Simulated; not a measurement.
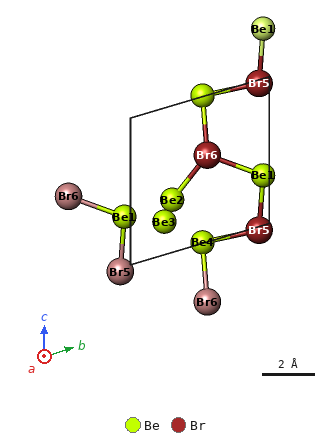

Figure 1. The input geometry (ball-and-stick view of the cell of the calculation, along the a axis; neighbours outside the cell are drawn fainter; atoms are numbered from 1 in the order of the input).

**Be2Br: single-point calculation**

The run: single-point calculation of Be2Br (P1, 6 atoms in the cell). Method and program: DFT PBE, scalar-relativistic, plane waves, PAW, no spin polarisation.

The structure was made by swapping elements on the sites of another compound; it need not be a known phase. It belongs to a series of runs on one base structure; here: the structure that the rattled marcasite type (Pnnm, No. 58) fell into. Figures and captions count atoms from 1; the log counts them from 0 in places.

Input file
```yaml
crystal:
  lattice:
    - [3.7181257947, 0.0, 0.0]
    - [0.6137486865, 5.5893527358, 0.0]
    - [0.328559646, 1.6157384887, 5.428136325]
  atoms:
    - { symbol: Be, position: [0.1927987021, 0.9553908758, 0.3404562137] }
    - { symbol: Be, position: [0.1634112715, 0.300281883, 0.359553219] }
    - { symbol: Be, position: [0.6831587302, 0.2444633802, 0.2256014037] }
    - { symbol: Be, position: [0.1488544569, 0.5193190145, 0.0070763622] }
    - { symbol: Br, position: [0.0800690442, 0.9267200738, 0.9752901315] }
    - { symbol: Br, position: [0.2317077952, 0.5538247729, 0.59202267] }
basis:
  ecutwfc: 420
kpoints:
  mp_grid: { grid: [6, 4, 4] }
hamiltonian:
  xc: pbe
scf:
  occupations: { method: gaussian, width: 0.1 }
  lower_state_search: "off"
output:
  forces: true
  stress: true
  eigenvalues: true
```

Command:
```bash
dft run input.yaml --threads 1 --pin off --max-ram 2560MiB --backend cpu --events-out ev --progress --plain --runs-dir out
```

The program's output
```
Engine: dft, x86_64-unknown-linux-gnu
Pseudopotentials: kind: paw
Pseudopotential: Be, paw, valence charge 2, recommended cutoff 420 eV (normal), Be.paw
Pseudopotential: Br, paw, valence charge 7, recommended cutoff 420 eV (normal), Br.paw
Functional definition: PBE
  parameter kappa = 0.804
  parameter beta = 0.06672455060314922
  exchange = pbe_x(kappa = kappa, mu = beta*pi^2/3)
  correlation = pbe_c(beta = beta)
Crystal: 6 atoms, lattice volume = 112.807 Å³
Basis set: ecut = 420 eV, 2217 PW (Γ), exchange–correlation on 50×80×80 points (8 copies of the dense FFT grid, shifted against one another)
Bands: 17, of which v1, the nominal top of the filled ones, is band 11 counted from 1 (10 counted from 0)
Symmetry: 1 space group operations
Space group: P1 (ITA 1), of the structure as read, at distance tolerance 4.8e-5 Å
k-points: 52 of 96 (time reversal used)
Non-local potential: Be, projectors of the file, l = 0: 2, l = 1: 2, l = 2: 1
Non-local potential: Br, projectors of the file, l = 0: 2, l = 1: 2, l = 2: 2
PAW form: soft (Blöchl's): semilocal exchange-correlation on the pseudo side does not see the compensation charge
PAW one-centre angular grid: Be, 110 points (default); XC on 64 Gauss nodes
PAW one-centre angular grid: Br, 110 points (default); XC on 64 Gauss nodes
Initial density: superposition of atomic densities (neutral atoms: chi_scale 0, normalization atom), corrected by the library's trained network
Initial wavefunctions: pseudopotential atomic-orbital guess
Functional: x = pbe(κ = 0.804, μ = 0.2195149727645171), c = pbe(β = 0.06672455060314922)
SCF iter   1: F=—  HF=-5935.962819 eV  |F-HF|=—  |Δ(HF+E_count)|=         —  Δρ=3.57e-3  dr2=2.99e-2  ethr=1.77e-3  ⟨swp⟩=7.4  Hψ=5887  notcnv=0
preconditioner: auto → Kerker (q_TF=auto, 2.078 Å⁻¹)  [metal: Δε(μ)=0.021 eV  Ē_g=7.600 eV  σ=0.100 eV  W_gap=0.12  n_scr=14 (ndim 8)  ℏωp=14.8 eV  f_vac=0.002  D(μ)=1.93/eV (n_scr^D=8)]
SCF iter   2: F=—  HF=-5935.959766 eV  |F-HF|=—  |Δ(HF+E_count)|=   3.05e-3  Δρ=2.20e-3  dr2=1.23e-2  ethr=1.36e-4  ⟨swp⟩=1.7  Hψ=1575  notcnv=0
SCF iter   3: F=—  HF=-5935.957501 eV  |F-HF|=—  |Δ(HF+E_count)|=   2.26e-3  Δρ=4.93e-4  dr2=4.83e-4  ethr=5.59e-5  ⟨swp⟩=2.9  Hψ=1281  notcnv=0
SCF iter   4: F=—  HF=-5935.957510 eV  |F-HF|=—  |Δ(HF+E_count)|=   9.43e-6  Δρ=1.41e-4  dr2=4.94e-5  ethr=2.20e-6  ⟨swp⟩=2.5  Hψ=1350  notcnv=0
SCF iter   5: F=—  HF=-5935.957582 eV  |F-HF|=—  |Δ(HF+E_count)|=   7.20e-5  Δρ=5.79e-5  dr2=7.34e-6  ethr=2.24e-7  ⟨swp⟩=3.0  Hψ=1323  notcnv=0  defer=1
SCF iter   6: F=—  HF=-5935.957589 eV  |F-HF|=—  |Δ(HF+E_count)|=   6.63e-6  Δρ=1.46e-5  dr2=5.24e-7  ethr=3.34e-8  ⟨swp⟩=2.0  Hψ=1228  notcnv=0  defer=1
SCF iter   7: F=-5935.957590 eV  HF=-5935.957590 eV  |F-HF|=4.25e-8  |Δ(HF+E_count)|=   4.93e-7  Δρ=5.01e-6  dr2=6.80e-8  ethr=4.55e-10  ⟨swp⟩=10.6  Hψ=5094  notcnv=0
SCF 1 converged in 7 iterations: F = -5935.957590 eV  dr2 = 6.80e-8
  greatest PAW one-centre occupation: 0.916 electrons in one spin orbital (limit 2), on the Br atom at site 4 (counted from 0), in its partial waves of l = 0
```

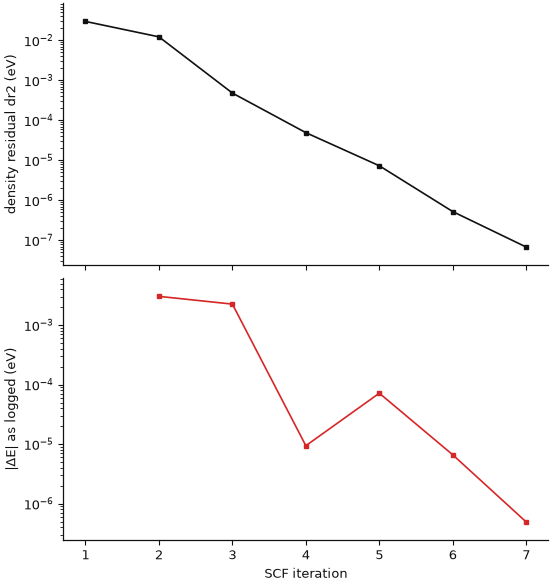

Figure 2. Convergence of the self-consistent field: density residual dr2 and size of the energy change against the SCF iteration. The residual falls at every step.

```
SCF converged after 7 iterations
Free energy (F): -5935.957590 eV
Harris-Foulkes:  -5935.957590 eV  (|F-HF|=4.25e-8)
Internal energy: -5935.948011 eV  (E = F + TS)
E sigma→0 (E₀):  -5935.952800 eV
Entropy (-TS):   -0.009579 eV (-1.596 meV/atom)
Fermi energy:    4.519795 eV
--- Per-component energies (eV) ---
  E_band       = -47.796387
  E_kinetic    = 338.574053
  E_local      = -505.598673  (includes V_loc(G=0)·N_el)
  E_nonlocal   = 160.559493
  E_hartree    = 135.181829
  E_xc         = -602.122992
  E_vxc        = -282.619485  (∫ρ·V_xc dr)
  E_paw        = -4731.663100  (= ΣΔE_a)
  E_vpaw       = -29.075600  (= ΣTr[D̂ρ^β])
  E_aug_tail   = -0.000003  (compensation charges beyond the density's cutoff)
  E_ewald      = -730.878619
  E_smearing   = -0.009579  (= −TS)
  E_closure    = 0.000000  (closes the sum)
  Σ components = -5935.957590   (vs F -5935.957590, Δ=0.00e0)
--- Forces (eV/Å), atoms counted from 1 ---
  atom   1  Be    -0.01579179    -0.04698946     0.03881817
  atom   2  Be     0.01519761     0.05252106     0.06186044
  atom   3  Be    -0.00036448    -0.03556999    -0.05936020
  atom   4  Be     0.00080638     0.04044851    -0.03061385
  atom   5  Br     0.01557406     0.00350599    -0.00165124
  atom   6  Br    -0.01543399    -0.01401736    -0.00900626
  max |Σ_I F_I| component: 1.01e-4 eV/Å
--- Stress (GPa, compression-positive) ---
       -0.364306      -0.048106      -0.059439
       -0.048107       0.169345      -0.129232
       -0.059441      -0.129234       0.158306
  P = ⅓ Tr σ = -0.0122 GPa (-0.122 kbar)
--- Band table (eV; the first three rows and the last of 52) ---
  k-point 0: bands = ["-12.8473", "-12.0400", "-2.7481", "-2.1064", "-1.4487", "-0.8938", "-0.0754", "0.6468", "1.3346", "2.5304", "4.8191", "6.7043", "6.7603", "8.3988", "8.7600", "9.2263", "9.9508"]
  k-point 1: bands = ["-12.7888", "-12.1136", "-2.8098", "-2.2602", "-1.5745", "-0.5103", "0.3466", "0.7538", "1.2805", "2.3427", "4.7070", "5.6679", "7.5838", "7.9577", "8.5923", "9.1374", "9.8172"]
  k-point 2: bands = ["-12.7145", "-12.2030", "-2.7615", "-2.6287", "-1.2088", "-0.5217", "0.5794", "0.9164", "1.2199", "2.5697", "4.6314", "4.9445", "6.6179", "8.2689", "8.6678", "9.4598", "9.8728"]
  k-point 51: bands = ["-12.4996", "-11.9955", "-2.7101", "-2.0489", "-1.1575", "-0.9778", "-0.5007", "0.4021", "1.0379", "1.5003", "4.0231", "4.8043", "6.2991", "7.1345", "8.6057", "8.9319", "9.4268"]
```

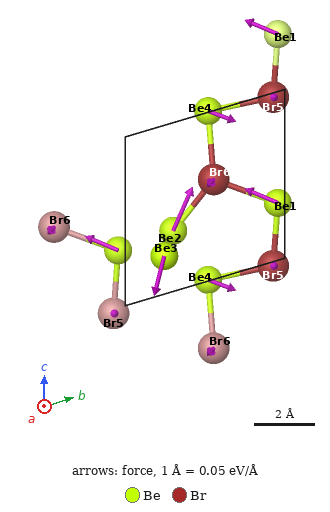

Figure 3. Forces on the atoms as pink arrows (ball-and-stick view of the cell of the calculation, along the a axis; neighbours outside the cell are drawn fainter; atoms are numbered from 1 in the order of the input). The largest act on Be2 (0.08 eV/Å); Be3 (0.07 eV/Å); Be1 (0.06 eV/Å); Be4 (0.05 eV/Å). The geometry is not a stationary point of this energy.

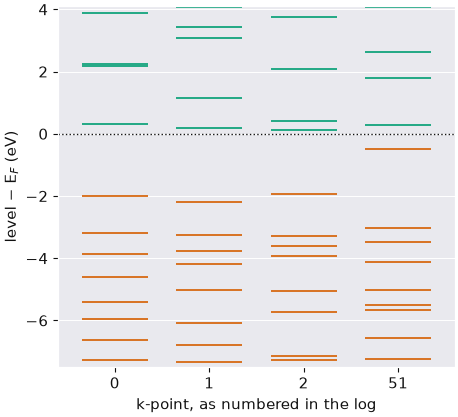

Figure 4. Kohn–Sham levels near the Fermi level (dotted) at the few k-points that the log prints; levels within 0.02 eV of each other stand side by side. The system is metallic on the full mesh.

Key numbers

- outcome: converged
- space group (tolerance 0.01 Å): P1 (1)
- electrons treated: 22
- free energy: −5935.9576 eV
- Fermi energy: 4.520 eV
- gap on the k-point mesh: none (metallic)
- pressure: −0.01 GPa
- largest force (length of the vector): 0.083 eV/Å
- hardware: 1 thread of Intel Xeon (Granite Rapids), 128 GiB of memory available, shared host
- wall time: 4.8 s
- peak memory: 0.39 GiB
